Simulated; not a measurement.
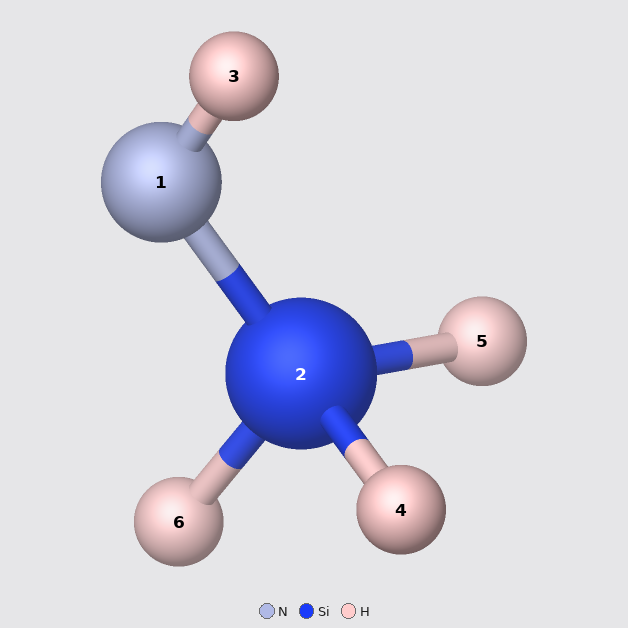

The atoms are numbered. State: charge −1, singlet. The geometry was computed by an optimisation with PBE0-D4/def2-TZVPD. No frequency run is at hand to confirm it as a minimum.

Give these bond angles: Si2–N1–H3, N1–Si2–H4, N1–Si2–H6, H4–Si2–H5, H4–Si2–H6.

| angle | degrees |
| --- | --- |
| Si2–N1–H3 | 115.0 |
| N1–Si2–H4 | 120.6 |
| N1–Si2–H6 | 110.6 |
| H4–Si2–H5 | 98.5 |
| H4–Si2–H6 | 101.7 |

The PBE0-D4/def2-TZVPD relaxation behind this (6 atoms in its input) took 9 s of wall time on 2 threads of Arm Neoverse V2. The host was shared, and the program was a development build.
